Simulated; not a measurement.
# BiAs (buckled honeycomb monolayer): band gap by G0W0 on PBEsol, part 2 of 2

Wanted: the fundamental gap of BiAs (buckled honeycomb monolayer) with a many-body correction, and what it costs.

PBEsol, then G0W0 on it, plane waves, PAW. Known limits of the many-body steps: not at the basis limit; coarse mesh for a sheet; no spin-orbit coupling.

So far. Step 3 (The PBEsol band structure): The gap is direct, at Γ.

## 4. The quasiparticle correction

Now the one-shot GW correction: screening in the RPA, then the self-energy of the levels asked for. This step takes PAW set soft_1 files.

This step: G0W0 on PBEsol, plane waves, PAW; PAW set soft_1.

Input file input.yaml:

```yaml
crystal:
  lattice:
    - [3.9304314177, 0.0, 0.0]
    - [-1.9652157088, 3.4038534556, 0.0]
    - [0.0, 0.0, 26.3]
  atoms:
    - { symbol: As, position: [0.3333333333, 0.6666666667, 0.4706278333] }
    - { symbol: Bi, position: [0.6666666667, 0.3333333333, 0.5293721667] }
  periodic: [true, true, false]
kpoints:
  mp_grid: { grid: [6, 6, 1] }
hamiltonian:
  xc: pbesol
  pseudopotentials: { kind: paw, paw: { folder: soft_1 }, xc_functional: pbe }
scf:
  occupations: { method: fixed }
  convergence: { dr2_threshold: 1.0e-10 }
gw:
  n_empty_bands: 682
  ecut_chi: 90.0
  qp_bands: [v2, c2]
  qp_kpoints: band_edges
  screening: { model: contour_deformation }
```

On the command line:

```
$ dft run input.yaml --threads 4 --pin off --max-ram 17510MiB --backend cpu --events-out ev --progress --plain --runs-dir out
```

Numbers of over 12 decimals in the logs are rounded to 6 here.

Log:

```text
[...]
Crystal: 2 atoms, lattice volume = 351.858 Å³
Basis set: ecut = 420 eV, 6951 PW (Γ)
Bands: 19, of which v1, the nominal top of the filled ones, is band 15 counted from 1 (14 counted from 0)
Symmetry: 6 space group operations
[...]
k-points: 7 of 36 (time reversal used)
[...]
SCF iter   1: F=—  HF=-17057.313655 eV  |F-HF|=—  |Δ(HF+E_count)|=         —  Δρ=1.10e-2  dr2=1.69e0  ethr=3.10e-3  ⟨swp⟩=7.0  Hψ=736  notcnv=0  defer=11
[...]
SCF iter  13: F=-17057.076472 eV  HF=-17057.076472 eV  |F-HF|=2.91e-11  |Δ(HF+E_count)|=  7.28e-12  Δρ=3.17e-8  dr2=2.54e-11  ethr=1.00e-12  ⟨swp⟩=3.0  Hψ=306  notcnv=0
SCF 1 converged in 13 iterations: F = -17057.076472 eV  dr2 = 2.54e-11
[...]
G₀W₀ screening: q 1/7
[... further progress lines ...]
SCF converged after 13 iterations
Free energy (F): -17057.076472 eV
[...]
Internal energy: -17057.076472 eV  (E = F + TS)
E sigma→0 (E₀):  -17057.076472 eV
Fermi energy:    -4.768903 eV
[...]
--- Band table (eV; the first three rows and the last of 7) ---
  k-point 0: bands = [... 11 lower, -12.5390, -5.4841, -4.7689, -4.7689, -3.6510, -1.4671, -1.4671, -0.7591]
  k-point 1: bands = [... 11 lower, -12.5989, -6.7059, -5.3841, -5.3180, -3.0379, -1.5827 (-1.5827°), -1.0388, -0.3208]
  k-point 2: bands = [... 11 lower, -13.1745, -8.0513, -6.0886, -5.7855, -3.5323, -1.5205, -0.7855, 0.4924]
  k-point 6: bands = [... 11 lower, -14.5921, -8.5582, -6.8719, -6.7284, -3.1696, -1.3249, -0.7135, 2.2116]
  ° read free of the cell's end (the report's vacuum.weakly_bound_levels)
--- G₀W₀: contour deformation, 7 samples at zero and on the imaginary axis and 2 off it, 36 q-points, 682 empty bands' worth ---
  eigenvalues of the whole cell's RPA ε∞ on this k-mesh (on a slab, of 1 + 4πα/V) = 1.1550, 5.9978, 5.9978; static W/v taken at q = 0 is 0.394066
  gw.qp_kpoints: band_edges: 6 of 7 stored k-points solved, in 1 pass; an edge of the gap read off the rows below is read off those points alone
    valence top: of the k-points left out ik 4 came nearest to being solved in a further pass, in band 15 (counted from 1, as in the quasiparticle table): it holds the edge there only if its correction is more favourable than any solved in that band by at least 0.635 eV; those differ by 0.100 eV
    conduction bottom: of the k-points left out ik 4 came nearest to being solved in a further pass, in band 16 (counted from 1, as in the quasiparticle table): it holds the edge there only if its correction is more favourable than any solved in that band by at least 0.893 eV; those differ by 0.106 eV
    ik  band        ε_KS         Σx   Σc(E_QP)       V_xc       Z   E_QP_lin       E_QP  E_QP is
     0    14     -4.7689   -15.6059     0.6731   -14.5656  0.6884    -5.1458    -5.1361  root
     0    15     -4.7689   -15.6059     0.6731   -14.5656  0.6884    -5.1458    -5.1361  root
     0    16     -3.6510    -9.1026    -3.0944   -12.5417  0.7116    -3.2979    -3.3063  root
     0    17     -1.4671    -9.6090    -3.8361   -13.8308  0.6638    -1.0785    -1.0816  root
     1    14     -5.3841   -13.5642     1.1467   -11.9141  0.6767    -5.9096    -5.8874  root
     1    15     -5.3180   -15.4351     0.8811   -14.1660  0.6844    -5.7175    -5.7060  root
     1    16     -3.0379    -8.7732    -3.2023   -12.2966  0.7007    -2.7093    -2.7168  root
     1    17     -1.5827    -8.1423    -3.5341   -11.9821  0.7023    -1.2690    -1.2770  root
     2    14     -6.0886   -15.4155     1.2523   -13.7436  0.6759    -6.5241    -6.5081  root
     2    15     -5.7855   -14.5631     1.1928   -12.9223  0.6719    -6.2506    -6.2335  root
     2    16     -3.5323    -7.9654    -2.9743   -11.1788  0.7040    -3.2895    -3.2933  root
     2    17     -1.5205    -7.1769    -3.7389   -11.1836  0.6782    -1.2478    -1.2528  root
     3    14     -6.4444   -14.3454     1.4903   -12.3955  0.6569    -6.9259    -6.9040  root
     3    15     -6.3932   -15.4303     1.4031   -13.5964  0.6697    -6.8393    -6.8240  root
     3    16     -3.1556    -8.3828    -3.2516   -11.9130  0.6974    -2.8715    -2.8771  root
     3    17     -2.0718    -7.1056    -3.4160   -10.7546  0.6910    -1.8310    -1.8386  root
     5    14     -7.2351   -14.8055     1.8348   -12.5343  0.6459    -7.6907    -7.6714  root
     5    15     -6.1214   -14.7721     1.3714   -12.9473  0.6665    -6.5944    -6.5748  root
     5    16     -2.6630    -7.9219    -3.2847   -11.4681  0.6893    -2.3962    -2.4015  root
     5    17     -1.7450    -7.6091    -3.6462   -11.5413  0.6828    -1.4530    -1.4590  root
     6    14     -6.8719   -14.9848     1.8127   -12.7530  0.6318    -7.3079    -7.2910  root
     6    15     -6.7284   -14.9004     1.6210   -12.8121  0.6570    -7.2153    -7.1957  root
     6    16     -3.1696    -7.4370    -3.1594   -10.8483  0.6980    -2.9133    -2.9177  root
     6    17     -1.3249    -7.3815    -3.8773   -11.5136  0.6522    -1.0645    -1.0702  root
```

It took 3.6 min on 4 threads of Intel Xeon 6975P-C (Granite Rapids), shared host; peak memory 8.3 GiB; 14 min of CPU time.

This step gave:

* bands summed: 697
* plane waves in the screening matrix: 611
* q-points in the mesh: 36
* G0W0 gap on the mesh: 1.830 eV
* k of the valence top: 0, 0, 0
* k of the conduction bottom: 0, 0, 0
* starting gap on the mesh: 1.118 eV
* Z at the valence top: 0.6884
* Z at the conduction bottom: 0.7116
* least direct G0W0 gap on the computed points: 1.830 eV

The gap on the mesh goes from 1.12 eV to 1.83 eV, a correction of +0.71 eV. Between the two edge states, bare exchange in place of the xc potential would open the gap by 4.48 eV, and correlation takes back 3.77 eV.

Limits: finite bands, cutoff and mesh; coarse mesh for a sheet; no spin-orbit coupling. v1 is the top filled band, c1 the lowest empty one. The levels before and after the correction (eV, zero at the valence-band top of each column):

```tsv
	conduction bottom	valence top
Kohn-Sham	1.12	0.00
G0W0	1.83	0.00
```

```tsv
	level	occupation	energy (eV)
Kohn-Sham	Γ v2-v1	2	0.000
Kohn-Sham	Γ c1	0	1.118
Kohn-Sham	Γ c2	0	3.302
G0W0	Γ v2-v1	2	0.000
G0W0	Γ c1	0	1.830
G0W0	Γ c2	0	4.055
```

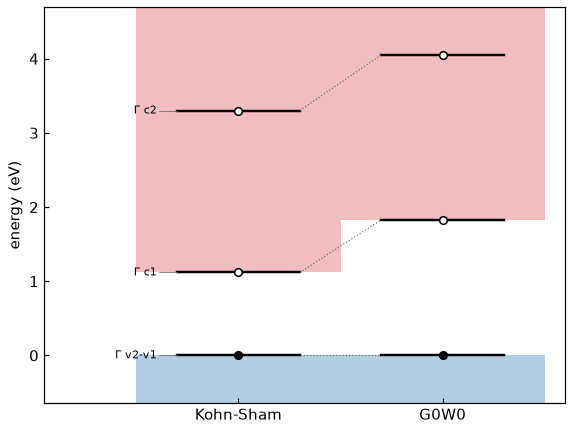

Levels before and after the correction. Shaded: valence and conduction bands. Filled marks are occupied levels, open marks empty ones.

The parts of the quasiparticle energy at the two band edges (eV; QP = start + Σx + Σc − Vxc):

```tsv
run	edge	start	Σx	Σc	Vxc	Z	QP
G0W0	valence top	-4.77	-15.61	0.67	-14.57	0.69	-5.14
G0W0	conduction bottom	-3.65	-9.10	-3.09	-12.54	0.71	-3.31
```

## 5. Spin-orbit coupling

Spin-orbit coupling can split or shift the edges; a non-collinear run measures by how much.

This step: DFT, PBEsol with spin-orbit coupling, plane waves, PAW; PAW set soft_1.

Input file input.yaml:

```yaml
crystal:
  lattice:
    - [3.9304314177, 0.0, 0.0]
    - [-1.9652157088, 3.4038534556, 0.0]
    - [0.0, 0.0, 26.3]
  atoms:
    - { symbol: As, position: [0.3333333333, 0.6666666667, 0.4706278333] }
    - { symbol: Bi, position: [0.6666666667, 0.3333333333, 0.5293721667] }
  periodic: [true, true, false]
kpoints:
  mp_grid: { grid: [6, 6, 1] }
  band_path:
    path:
      - [0, 0, 0]
      - [0.5, 0, 0]
      - [0.3333333333333, 0.3333333333333, 0]
      - [0, 0, 0]
    npoints: 10
hamiltonian:
  xc: pbesol
  pseudopotentials: { kind: paw_fr, paw: { folder: soft_1 }, xc_functional: pbe }
scf:
  occupations: { method: fermi_dirac, width: 0.02 }
  n_extra_bands: 8
magnetization:
  noncollinear: true
  spin_orbit: true
output:
  eigenvalues: true
  forces: true
  stress: true
  write_density: true
  write_potential: true
  elf: true
  volumetric_format: npy
```

Log:

```text
[...]
non-collinear run that drives no moment, with spin-orbit: no starting moment large enough to seed its density (crystal.atoms[].spin), no starting occupations that ask for one, no magnetisation constraint and no magnetic field, so the semilocal B_xc is pinned to zero
Crystal: 2 atoms, lattice volume = 351.858 Å³
Basis set: ecut = 420 eV, 6951 PW (Γ), exchange–correlation on 54×54×360 points (8 copies of the dense FFT grid, shifted against one another)
Bands: 38, of which v1, the nominal top of the filled ones, is band 30 counted from 1 (29 counted from 0)
Symmetry: 6 space group operations + 6 with time reversal
[...]
k-points: 7 of 36 (time reversal used)
Projection manifold: j_resolved (fully-relativistic pseudo-atomic orbitals)
[...]
SCF iter   1: F=—  HF=-17098.275941 eV  |F-HF|=—  |Δ(HF+E_count)|=         —  Δρ=9.99e-3  dr2=1.17e0  dr2_m=0.00e0 (ungated)  ethr=3.10e-3  |M|=0.00e0 ∫|m|=0.00e0 μB  |m|>n=0.0e0 m-floor=0.0e0 τ_xc=0.0e0  β_m=0.30  ⟨swp⟩=17.9  Hψ=2134  notcnv=0
[...]
SCF iter   9: F=-17098.089151 eV  HF=-17098.089151 eV  |F-HF|=3.50e-9  |Δ(HF+E_count)|=   8.58e-8  Δρ=1.32e-6  dr2=8.34e-9  dr2_m=0.00e0 (ungated)  ethr=3.33e-10  |M|=0.00e0 ∫|m|=0.00e0 μB  |m|>n=0.0e0 m-floor=0.0e0 τ_xc=0.0e0  ⟨swp⟩=29.0  Hψ=2805  notcnv=0
SCF 1 converged in 9 iterations: F = -17098.089151 eV  dr2 = 8.34e-9
[...]
SCF converged after 9 iterations
Magnetization: |M| = 0.0000 μB,  M = (+0.0000, +0.0000, +0.0000) μB
Absolute magnetization: 0.0000 μB (∫|m|)
  site 0: m = (+0.0000, +0.0000, +0.0000) μB, |m| = 0.0000 μB  (R = 1.13 Å)
  site 1: m = (+0.0000, +0.0000, +0.0000) μB, |m| = 0.0000 μB  (R = 1.13 Å)
Free energy (F): -17098.089151 eV
[...]
Internal energy: -17098.089151 eV  (E = F + TS)
E sigma→0 (E₀):  -17098.089151 eV
Fermi energy:    -4.078906 eV
[...]
--- Forces (eV/Å), atoms counted from 1 ---
  atom   1  As     0.00000000    -0.00000000    -0.04940461
  atom   2  Bi     0.00000000     0.00000000     0.04941144
  max |Σ_I F_I| component: 6.83e-6 eV/Å
--- 2D stress c σ (N/m, compression-positive) ---
        0.192644      -0.000000       0.000000
       -0.000000       0.192644       0.000000
        0.000000       0.000000       0.000000
  P = ½ c Tr σ = 0.1926 N/m
--- Band table (eV; the first three rows and the last of 7) ---
  k-point 0: bands = [... 26 lower, -4.8708, -4.8708, -4.4489, -4.4489, -3.6906, -3.6906, -2.0240 (-2.0240°), -2.0240 (-2.0240°), ... 4 higher]
  k-point 1: bands = [... 26 lower, -5.8709, -5.4824, -5.0395, -5.0348, -3.1691, -3.0201, -2.0215 (-2.0215°), -1.4025 (-1.4025°), ... 4 higher]
  k-point 2: bands = [... 26 lower, -6.5514, -6.1538, -5.6040, -5.5177, -3.6767, -3.3538, -1.8430, -1.3105, ... 4 higher]
  k-point 6: bands = [... 26 lower, -7.4437, -6.6251, -6.6177, -6.5537, -3.3610, -2.9483, -1.6797, -1.0578, ... 4 higher]
  ° read free of the cell's end (the report's vacuum.weakly_bound_levels)
```

Wall time 10 s (4 threads); peak memory 1.4 GiB; 39 s of CPU time.

Numbers from this step:

```yaml
filled_bands: 30
gap: 0.7480 eV
valence_top_at: Γ
conduction_bottom_at: k = (0.300, 0.000, 0.000)
least_direct_gap: 0.7584 eV
cell_height: 26.3 Å
thickness_between_outer_atoms: 1.545 Å
ionisation_potential_top_face: 3.983 eV
electron_affinity_top_face: 3.235 eV
```

The gap stands −0.37 eV against PBEsol, and the conduction bottom moves to (0.300, 0.000, 0.000).

With spin-orbit coupling the PBEsol gap goes from 1.118 eV to 0.748 eV, a change of −0.370 eV, read at the same corners and edge points and on the mesh. Added to the G0W0 gap, 1.830 eV, it gives 1.460 eV.

## 6. Outcome

```json
{
  "PBEsol gap": "1.12 eV, direct",
  "G0W0 gap on the mesh": "1.83 eV, from k = Γ to k = Γ",
  "with the spin-orbit change": "1.46 eV",
  "GW settings": "6×6×1 mesh, 682 empty bands, screening to 90 eV, PAW set soft_1 files",
  "known limits": "not at the basis limit; coarse mesh for a sheet"
}
```

What this shows: G0W0 changes the gap by +0.71 eV, from 1.12 eV to 1.83 eV on the mesh: the valence edge shifts by −0.37 eV and the conduction edge by +0.34 eV on the run's own scale; in a sheet such absolute shifts are far from their band limit. Z is 0.69 and 0.71 at the edges. The GW step took 3.6 min, about 103 times the 2.1 s of the PBEsol step. The run is at finite bands, cutoff and mesh; with a second rung (697 bands and 90 eV gave 1.83 eV, 1268 bands and 135 eV 1.84 eV), a line in one over the bands estimates the limit at 1.84 eV on this mesh. The coupling also moves a band edge to another k point, so its change of the gap does not carry over to G0W0 exactly. The mesh in the plane is coarse for a sheet; gap and any exciton binding can still move on denser ones.

[Paths, hosts, dates, memory and timing lines, banners, echoed tables and standing remarks are left out of the program output.]

[Logs are printed without paths, hosts, clocks, repeated set-up lines and the standing remarks that a program may print on its own settings, such as how far it seeks lower states.]

[Runs of the session that timed out or met a known fault of the program may be left out.]

[Cells called generated may have been cut or substituted from an entry of the Crystallography Open Database or the Materials Project.]

[Hosts, paths, dates, database ids (printed as entryN), source tags and the programs' standing remarks are cut or masked in the printed files.]
